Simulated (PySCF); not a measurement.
# C$_{8}$H$_{20}$GaO$_{4}$ (SMILES CC[O][Ga-]([O]CC)([O]CC)[O]CC) (charge −1): what the fields show

Input

```
{"job": {"kind": "uv", "xc": "PBE0", "basis": "def2-SVPD", "ip": false}, "charge": -1, "multiplicity": 1}
C      1.412674     2.165435    -2.278532
C      0.002392     1.607010    -2.423911
O     -0.094497     0.287907    -2.026215
Ga    -0.243908    -0.195891    -0.260770
O      0.646284     1.109876     0.716579
C      0.193485     1.503458     1.961212
C     -0.997172     2.450356     1.881806
O      0.504887    -1.869699    -0.058866
C      1.818091    -2.071884    -0.443908
C      2.815894    -1.548603     0.583210
O     -1.974005    -0.296458     0.366250
C     -2.494247    -1.451294     0.918363
C     -2.693478    -2.567757    -0.098448
H      1.698009     2.144106    -1.215183
H      2.125561     1.544220    -2.845666
H      1.481253     3.204005    -2.649080
H     -0.690053     2.276263    -1.864140
H     -0.306842     1.688162    -3.490329
H     -0.097074     0.639562     2.602022
H      1.020723     2.010567     2.506189
H     -0.741462     3.327249     1.264290
H     -1.840947     1.922613     1.410249
H     -1.308049     2.803737     2.881223
H      2.042392    -1.597428    -1.425355
H      1.993717    -3.160921    -0.590685
H      2.660590    -2.051109     1.552269
H      3.860108    -1.714864     0.264264
H      2.651433    -0.470258     0.738729
H     -3.476034    -1.213500     1.385403
H     -1.860037    -1.851472     1.741578
H     -3.150101    -3.461238     0.363355
H     -3.344611    -2.224252    -0.918786
H     -1.715919    -2.849745    -0.520013
```

Launched as:

```sh
OMP_NUM_THREADS=2 python probes_run.py task.json out
```

Geometry: PBE0-D3(BJ)/def2-SVP.

Computed with PBE0/def2-SVPD, SCF density, gas phase in PySCF 2.14.0.

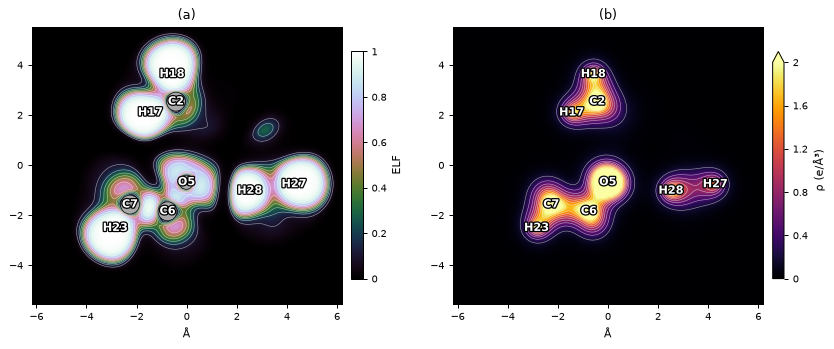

Figure 1. (a) electron localisation function; (b) electron density on the plane of atoms O5, C6 and C7. Grey discs cover the atomic cores in the ELF map.

Question: Read the bonding off the picture.

Answer: Atoms in the plane: C, O and H. C–O (1.38 Å): the density is about 2.2 e/Å³ at the midpoint, with its minimum of 1.9 e/Å³ about 0.5 Å from C; the ELF peaks at about 0.90 between the atoms; a shared but strongly polarised pair. C–C (1.52 Å): ρ at the midpoint is about 1.7 e/Å³; the ELF peaks at about 0.95 between the atoms: a shared electron pair. C–H (1.11 Å): ρ at the midpoint is about 1.9 e/Å³; the ELF climbs to about 1 towards the hydrogen, as it does in any bond to H: an ordinary covalent bond to hydrogen.

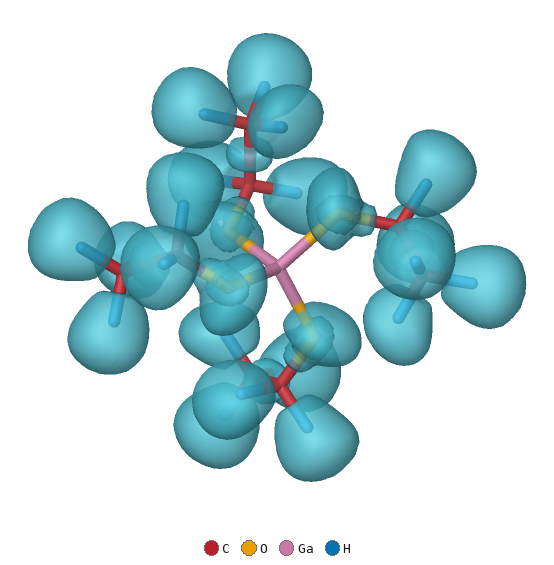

Figure 2. Isosurface of the ELF at 0.75 (cyan), seen across its widest extent. Core shells and regions of very low density are left out.

Question: Describe the localisation domains.

Answer: The surface consists of four regions between bonded C–C atoms (shared pairs), 20 regions around hydrogen nuclei and four regions on O in which the atom's valence shell and bonds are merged.

Timing: the TDDFT PBE0/def2-SVPD run behind this (33 atoms in its input) took 3.1 min (wall time) on 2 threads of AMD EPYC 9R45, with a peak memory of 3.6 GiB. The host was shared with other jobs, which can slow a run.
